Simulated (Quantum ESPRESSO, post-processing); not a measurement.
# KMgF3, cubic perovskite type, strained in the (001) plane: a series in biaxial strain in the plane, part 6 of 6

Wanted: a table for KMgF3, cubic perovskite type, strained in the (001) plane against biaxial strain in the plane, and what can be fitted to it.

Quantum ESPRESSO 7.5; plane-wave DFT, PBE, GBRV ultrasoft pseudopotentials.

So far. Step 6 (Relaxing cell and ions, -3 %):  The last row is no step: it is a fresh SCF in the final cell with a new plane-wave basis, -0 meV from the row before. Step 9 (Variable-cell relaxation, 3 %):  The last row is no step: it is a fresh SCF in the final cell with a new plane-wave basis, +0 meV from the row before.

### Step 12. Relaxing cell and ions, 4 %

Input file m8.relax.in:

```
&control
  prefix = 'm8.relax'
  outdir = './out'
  pseudo_dir = './pseudo'
  nstep = 40
  forc_conv_thr = 0.001
  calculation = 'vc-relax'
/
&system
  ibrav = 0
  nat = 5
  ntyp = 3
  ecutwfc = 50
  ecutrho = 250
  occupations = 'fixed'
/
&electrons
  conv_thr = 1e-10
  mixing_beta = 0.6
  electron_maxstep = 120
/
&ions
/
&cell
  cell_dofree = 'z'
  press_conv_thr = 0.3
/
ATOMIC_SPECIES
  K   39.0983  k_pbe_v1.4.uspp.F.UPF
  F   18.9984  f_pbe_v1.4.uspp.F.UPF
  Mg  24.3050  mg_pbe_v1.4.uspp.F.UPF
CELL_PARAMETERS angstrom
  4.21563190360000 0.00000000000000 0.00000000000000
  0.00000000000000 4.21563190360000 0.00000000000000
  0.00000000000000 0.00000000000000 4.05349221500000
ATOMIC_POSITIONS crystal
  K   0.000000000000 0.000000000000 0.000000000000
  F   0.500000000000 0.500000000000 0.000000000000
  Mg  0.500000000000 0.500000000000 0.500000000000
  F   0.500000000000 0.000000000000 0.500000000000
  F   0.000000000000 0.500000000000 0.500000000000
K_POINTS automatic
  6 6 6 0 0 0
```

On the command line:

```
$ OMP_NUM_THREADS=1 mpirun -n 4 pw.x -nk 4 -in m8.relax.in > m8.relax.out
```

The program printed:

```text
[banner, memory and clock lines left out]
Program PWSCF v.7.5 starts
[...]
Message from routine setup:
[...]
number of electrons       =        40.00
     number of Kohn-Sham states=           20
     kinetic-energy cutoff     =      50.0000  Ry
     charge density cutoff     =     250.0000  Ry
[...]
number of k points=    40
[...]
Dense  grid:    32423 G-vectors     FFT dimensions: (  45,  45,  40)
[...]
Starting wfcs are   25 randomized atomic wfcs
[...]
estimated scf accuracy    <       0.34222803 Ry
[...]
estimated scf accuracy    <       0.13067520 Ry
[...]
estimated scf accuracy    <       0.00321436 Ry
[...]
estimated scf accuracy    <       0.00075655 Ry
[...]
estimated scf accuracy    <       0.00018825 Ry
[...]
estimated scf accuracy    <       0.00002304 Ry
[...]
estimated scf accuracy    <       0.00000074 Ry
[...]
estimated scf accuracy    <       0.00000006 Ry
[...]
estimated scf accuracy    <          7.3E-10 Ry
[...]
estimated scf accuracy    <          2.5E-09 Ry
[...]
highest occupied level (ev):     1.6542
!    total energy              =    -328.89037756 Ry
     estimated scf accuracy    <          7.2E-12 Ry
[...]
one-electron contribution =    -195.61813702 Ry
     hartree contribution      =     112.63510956 Ry
     xc contribution           =     -54.34883123 Ry
     ewald contribution        =    -191.55851888 Ry
     convergence has been achieved in  11 iterations
[...]
Total force =     0.000000     Total SCF correction =     0.000000
[...]
estimated scf accuracy    <       0.00000444 Ry
[...]
estimated scf accuracy    <       0.00000092 Ry
[...]
estimated scf accuracy    <       0.00000014 Ry
[...]
estimated scf accuracy    <          7.3E-09 Ry
[...]
estimated scf accuracy    <          1.5E-09 Ry
[...]
estimated scf accuracy    <          3.4E-10 Ry
[...]
estimated scf accuracy    <          1.5E-10 Ry
[...]
highest occupied level (ev):     1.6913
!    total energy              =    -328.89073595 Ry
     estimated scf accuracy    <          1.4E-11 Ry
[...]
one-electron contribution =    -195.18690033 Ry
     hartree contribution      =     112.48223566 Ry
     xc contribution           =     -54.35521028 Ry
     ewald contribution        =    -191.83086100 Ry
     convergence has been achieved in   8 iterations
[...]
Total force =     0.000000     Total SCF correction =     0.000000
[...]
WARNING: bfgs curvature condition failed, Theta= 0.980
[...]
estimated scf accuracy    <       0.00000538 Ry
[...]
estimated scf accuracy    <       0.00000109 Ry
[...]
estimated scf accuracy    <       0.00000017 Ry
[...]
estimated scf accuracy    <          8.3E-09 Ry
[...]
estimated scf accuracy    <          2.0E-09 Ry
[...]
estimated scf accuracy    <          4.2E-10 Ry
[...]
estimated scf accuracy    <          2.6E-10 Ry
[...]
estimated scf accuracy    <          3.4E-11 Ry
[...]
highest occupied level (ev):     1.7325
!    total energy              =    -328.89104421 Ry
     estimated scf accuracy    <          1.2E-13 Ry
[...]
one-electron contribution =    -194.71379452 Ry
     hartree contribution      =     112.31542413 Ry
     xc contribution           =     -54.36238801 Ry
     ewald contribution        =    -192.13028582 Ry
     convergence has been achieved in   9 iterations
[...]
Total force =     0.000000     Total SCF correction =     0.000000
[...]
estimated scf accuracy    <       0.00001236 Ry
[...]
estimated scf accuracy    <       0.00000247 Ry
[...]
estimated scf accuracy    <       0.00000037 Ry
[...]
estimated scf accuracy    <       0.00000002 Ry
[...]
estimated scf accuracy    <          3.4E-09 Ry
[...]
estimated scf accuracy    <          8.4E-10 Ry
[...]
estimated scf accuracy    <          3.4E-10 Ry
[...]
estimated scf accuracy    <          2.8E-11 Ry
[...]
estimated scf accuracy    <          4.2E-12 Ry
[...]
highest occupied level (ev):     1.7952
!    total energy              =    -328.89132705 Ry
     estimated scf accuracy    <          6.3E-13 Ry
[...]
one-electron contribution =    -194.00657143 Ry
     hartree contribution      =     112.06777205 Ry
     xc contribution           =     -54.37344274 Ry
     ewald contribution        =    -192.57908494 Ry
     convergence has been achieved in  10 iterations
[...]
Total force =     0.000000     Total SCF correction =     0.000000
[...]
estimated scf accuracy    <       0.00000732 Ry
[...]
estimated scf accuracy    <       0.00000145 Ry
[...]
estimated scf accuracy    <       0.00000023 Ry
[...]
estimated scf accuracy    <       0.00000001 Ry
[...]
estimated scf accuracy    <          2.3E-09 Ry
[...]
estimated scf accuracy    <          5.4E-10 Ry
[...]
estimated scf accuracy    <          2.6E-10 Ry
[...]
estimated scf accuracy    <          2.8E-11 Ry
[...]
highest occupied level (ev):     1.8439
!    total energy              =    -328.89138815 Ry
     estimated scf accuracy    <          3.5E-13 Ry
[...]
one-electron contribution =    -193.46751496 Ry
     hartree contribution      =     111.88043531 Ry
     xc contribution           =     -54.38214341 Ry
     ewald contribution        =    -192.92216509 Ry
     convergence has been achieved in   9 iterations
[...]
Total force =     0.000000     Total SCF correction =     0.000000
[...]
estimated scf accuracy    <       0.00000003 Ry
[...]
estimated scf accuracy    <          6.1E-09 Ry
[...]
estimated scf accuracy    <          9.0E-10 Ry
[...]
estimated scf accuracy    <          5.0E-11 Ry
[...]
estimated scf accuracy    <          8.6E-12 Ry
[...]
estimated scf accuracy    <          1.9E-12 Ry
[...]
highest occupied level (ev):     1.8406
!    total energy              =    -328.89138846 Ry
     estimated scf accuracy    <          6.1E-13 Ry
[...]
one-electron contribution =    -193.50392991 Ry
     hartree contribution      =     111.89305322 Ry
     xc contribution           =     -54.38154877 Ry
     ewald contribution        =    -192.89896301 Ry
     convergence has been achieved in   7 iterations
[...]
Total force =     0.000000     Total SCF correction =     0.000000
[...]
number of electrons       =        40.00
     number of Kohn-Sham states=           20
     kinetic-energy cutoff     =      50.0000  Ry
     charge density cutoff     =     250.0000  Ry
[...]
number of k points=    40
[...]
Dense  grid:    31725 G-vectors     FFT dimensions: (  45,  45,  40)
[...]
Starting wfcs are   25 randomized atomic wfcs
[...]
estimated scf accuracy    <       0.31337314 Ry
[...]
estimated scf accuracy    <       0.08882909 Ry
[...]
estimated scf accuracy    <       0.00262450 Ry
[...]
estimated scf accuracy    <       0.00028646 Ry
[...]
estimated scf accuracy    <       0.00000634 Ry
[...]
estimated scf accuracy    <       0.00000078 Ry
[...]
estimated scf accuracy    <       0.00000023 Ry
[...]
estimated scf accuracy    <          5.8E-09 Ry
[...]
estimated scf accuracy    <          3.2E-10 Ry
[...]
estimated scf accuracy    <          1.6E-11 Ry
[...]
estimated scf accuracy    <          2.1E-12 Ry
[...]
```

The job ended after 82 s (4 MPI ranks of Arm Neoverse V1, shared host; peak memory 0.46 GiB; 5.5 min of CPU time).

The steps of the relaxation:

```
step  energy less that of the first step (eV)  largest force (eV/Å)  volume (Å³)
   1                                   0.0000                0.0000        72.04
   2                                  -0.0049                0.0000        71.71
   3                                  -0.0091                0.0000        71.36
   4                                  -0.0129                0.0000        70.82
   5                                  -0.0138                0.0000        70.41
   6                                  -0.0138                0.0000        70.44
   7                                  -0.0134                0.0000        70.44
```

```
conventional cell, symmetrised  before  after  change
                         a (Å)   4.216  4.216  +0.0 %
                         b (Å)   4.216  4.216  +0.0 %
                         c (Å)   4.053  3.964  -2.2 %
              volume (Å³/atom)   14.41  14.09  -2.2 %
```

The relaxed structure:

```xyz
5
Lattice="4.2156 0.0000 0.0000 0.0000 4.2156 0.0000 0.0000 0.0000 3.9636" Properties=species:S:1:pos:R:3 pbc="T T T"
K     0.0000    0.0000    0.0000
F     2.1078    2.1078    0.0000
Mg    2.1078    2.1078    1.9818
F     2.1078    0.0000    1.9818
F     0.0000    2.1078    1.9818
```

 The last row is no step: it is a fresh SCF in the final cell with a new plane-wave basis, +0 meV from the row before.

Read from the output:

```
free energy                    : -4474.7950 eV
valence top, on the run's zero : 1.841 eV
```

### Step 13. Self-consistent run, 4 %

Input file m8.scf.in:

```
&control
  prefix = 'm8.scf'
  outdir = './out'
  pseudo_dir = './pseudo'
  calculation = 'scf'
  tprnfor = .true.
/
&system
  ibrav = 0
  nat = 5
  ntyp = 3
  ecutwfc = 40
  ecutrho = 200
  occupations = 'fixed'
  nbnd = 24
/
&electrons
  conv_thr = 1e-09
  mixing_beta = 0.6
  electron_maxstep = 120
/
ATOMIC_SPECIES
  K   39.0983  k_pbe_v1.4.uspp.F.UPF
  F   18.9984  f_pbe_v1.4.uspp.F.UPF
  Mg  24.3050  mg_pbe_v1.4.uspp.F.UPF
CELL_PARAMETERS angstrom
  4.21563190400000 0.00000000000000 0.00000000000000
  0.00000000000000 4.21563190400000 0.00000000000000
  0.00000000000000 0.00000000000000 3.96355719200000
ATOMIC_POSITIONS crystal
  K   0.000000000000 0.000000000000 0.000000000000
  F   0.500000000000 0.500000000000 0.000000000000
  Mg  0.500000000000 0.500000000000 0.500000000000
  F   0.500000000000 0.000000000000 0.500000000000
  F   0.000000000000 0.500000000000 0.500000000000
K_POINTS automatic
  6 6 6 0 0 0
```

On the command line:

```
$ OMP_NUM_THREADS=1 mpirun -n 4 pw.x -nk 4 -in m8.scf.in > m8.scf.out
```

The program printed:

```text
[banner, memory and clock lines left out]
Program PWSCF v.7.5 starts
[...]
Message from routine setup:
[...]
number of electrons       =        40.00
     number of Kohn-Sham states=           24
     kinetic-energy cutoff     =      40.0000  Ry
     charge density cutoff     =     200.0000  Ry
[...]
number of k points=    40
[...]
Dense  grid:    22701 G-vectors     FFT dimensions: (  36,  36,  36)
[...]
Starting wfcs are   25 randomized atomic wfcs
[...]
estimated scf accuracy    <       0.32210695 Ry
[...]
estimated scf accuracy    <       0.10962900 Ry
[...]
estimated scf accuracy    <       0.00362029 Ry
[...]
estimated scf accuracy    <       0.00024701 Ry
[...]
estimated scf accuracy    <       0.00004495 Ry
[...]
estimated scf accuracy    <       0.00000267 Ry
[...]
estimated scf accuracy    <       0.00000102 Ry
[...]
estimated scf accuracy    <       0.00000002 Ry
[...]
highest occupied, lowest unoccupied level (ev):     1.8410    8.3906
!    total energy              =    -328.88827371 Ry
     estimated scf accuracy    <          1.8E-10 Ry
[...]
one-electron contribution =    -193.49919594 Ry
     hartree contribution      =     111.89078944 Ry
     xc contribution           =     -54.38090422 Ry
     ewald contribution        =    -192.89896299 Ry
     convergence has been achieved in   9 iterations
[...]
Total force =     0.000000     Total SCF correction =     0.000000
[...]
```

Wall time 10 s (4 MPI ranks); peak memory 0.37 GiB; 41 s of CPU time.

Read from the output:

| Quantity | Value |
| --- | --- |
| free energy | -4474.7529 eV |
| conduction bottom, on the run's zero | 8.391 eV |
| gap by band count | 6.550 eV |

### Step 14. Complex band structure, 4 %

Input file m8.cbs.in:

```
&inputcond
  outdir = './out'
  prefixl = 'm8.scf'
  band_file = 'm8.cbs'
  ikind = 0
  ewind = 4.0
  epsproj = 1e-05
  nz1 = 7
  energy0 = 9.45
  denergy = -0.15
/
3
  0.00000000 0.00000000 1.00000000
  0.50000000 0.00000000 1.00000000
  0.50000000 0.50000000 1.00000000
71
```

On the command line:

```
$ OMP_NUM_THREADS=1 mpirun -n 4 pwcond.x -in m8.cbs.in > m8.cbs.out
```

The program printed:

```text
[banner, memory and clock lines left out]
Program PWCOND v.7.5 starts
[citation notice left out]

[...]
./out/m8.scf.save/

     IMPORTANT: XC functional enforced from input :
     Exchange-correlation= PBE
                           (   1   4   3   4   0   0   0)
     Any further DFT definition will be discarded
     Please, verify this is what you really want

     Reading collected, re-writing distributed wavefunctions

===== INPUT FILE containing the left lead =====

     GEOMETRY:

     lattice parameter (alat)  =       7.9664  a.u.
[...]
---  E-Ef =   -0.9000000  k =    0.5000000   0.5000000
---  ie =         70  ik =          3
 Nchannels of the left tip =            0
 Right moving states:
   k1(2pi/a)   k2(2pi/a)   E-Ef (eV)
 Left moving states:
   k1(2pi/a)   k2(2pi/a)   E-Ef (eV)

---  E-Ef =   -1.0500000  k =    0.5000000   0.5000000
---  ie =         71  ik =          3
 Nchannels of the left tip =            2
 Right moving states:
   k1(2pi/a)   k2(2pi/a)   E-Ef (eV)
  -0.0405721   0.0000000  -1.0500000
  -0.0405721   0.0000000  -1.0500000
 Left moving states:
   k1(2pi/a)   k2(2pi/a)   E-Ef (eV)
   0.0405722   0.0000000  -1.0500000
   0.0405722   0.0000000  -1.0500000

[...]
```

Elapsed: 2.9 min, on 4 MPI ranks; peak memory 0.33 GiB.

K across = (0, 0) in the cell's reciprocal vectors; values within 0.0025 1/Å of each other count once, columns are sorted by size at each energy, a dash where no further value was kept. The Im kz of the slowest decaying states by energy, zero at the highest filled level of the SCF mesh:

```
energy (eV)  decay 1 (Å⁻¹)  decay 2 (Å⁻¹)  decay 3 (Å⁻¹)
     -1.050           0.18          0.529          0.765
     -0.450          0.191          0.312          0.864
      0.000          0.272          0.504          0.515
      0.450          0.395          0.644           0.66
      1.050          0.477          0.732          0.774
      1.500          0.511          0.771           0.83
      1.950           0.53          0.796          0.872
      2.550           0.54          0.816          0.901
      3.000          0.536          0.823          0.889
      3.450          0.525          0.824          0.875
      4.050          0.497           0.82           0.85
      4.500          0.467          0.811          0.829
      4.950          0.426            0.8          0.805
      5.550           0.35          0.769          0.778
      6.000          0.267          0.737          0.757
      6.450          0.117          0.703          0.733
      7.050          0.651          0.693          0.907
      7.500          0.605          0.656          0.889
      7.950          0.553          0.613          0.869
      8.550          0.469           0.54          0.839
      9.000          0.387          0.468          0.814
```

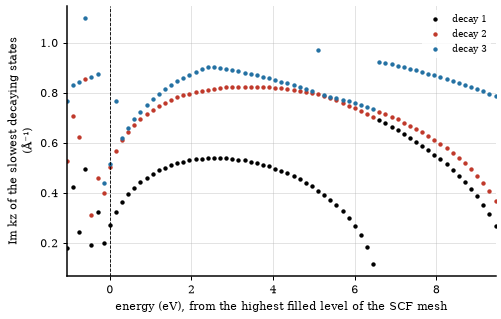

Im kz of the slowest decaying states, plotted against energy.

### Step 15. The series side by side

The series in one table, energies over the lowest:

```
biaxial strain in the plane  energy (eV)  gap on the mesh (eV)  peak of the slowest decay at Γ (1/Å)  energy of that peak over the valence top (eV)  peak of the slowest decay at (1/2, 0) (1/Å)
                       -4 %       0.1045                 7.287                                 0.542                                           2.85                                            -
                       -3 %       0.0567                 7.208                                 0.543                                           2.85                                            -
                       -2 %       0.0243                 7.125                                 0.543                                           2.85                                            -
                       -1 %       0.0057                 7.038                                 0.543                                           2.85                                            -
                        0 %       0.0000                 6.948                                 0.542                                            2.7                                            -
                        1 %       0.0050                 6.847                                 0.542                                            2.7                                            -
                        2 %       0.0208                 6.748                                 0.542                                            2.7                                            -
                        3 %       0.0453                 6.649                                 0.541                                           2.55                                            -
                        4 %       0.0787                  6.55                                  0.54                                           2.55                                        0.866
```

### Step 16. The arithmetic

Within ±2 % E = 56.8 eV × ε². With E = V M ε² for equal strain along both axes, M = 56.8/66.60 Å³ × 160.2 = 137 GPa.

### Step 17. Results

```json
{"gap on the mesh, at -4 % and at 4 %": "7.29, 6.55 eV", "peak of the slowest decay at Γ, at -4 % and at 4 %": "0.54, 0.54 1/Å", "energy of that peak over the valence top, at -4 % and at 4 %": "2.85, 2.55 eV", "biaxial modulus, with c free": "137 GPa"}
```

In words: The series holds 9 members; biaxial modulus, with c free: 137 GPa (PBE, GBRV ultrasoft). From -4 % to 4 % the gap on the mesh falls from 7.29 to 6.55 eV. From -4 % to 4 % the peak of the slowest decay at Γ stays within 0.003 1/Å. From -4 % to 4 % the energy of that peak over the valence top falls from 2.85 to 2.55 eV. Atoms keep their symmetric sites, so polar or tilted distortions are left out; semilocal gaps and decay constants are too small; no spin-orbit coupling; three points across.

[Logs are printed without paths, hosts, clocks, repeated set-up lines and the standing remarks that a program may print on its own settings, such as how far it seeks lower states.]

[Hosts, paths, dates, database ids (printed as entryN), source tags and the programs' standing remarks are cut or masked in the printed files.]

[Maps of the electrostatic potential energy from the unnamed code leave out the sawtooth potential of an applied field or a dipole correction, so their vacuum need not be flat; planar profiles and work functions include it.]
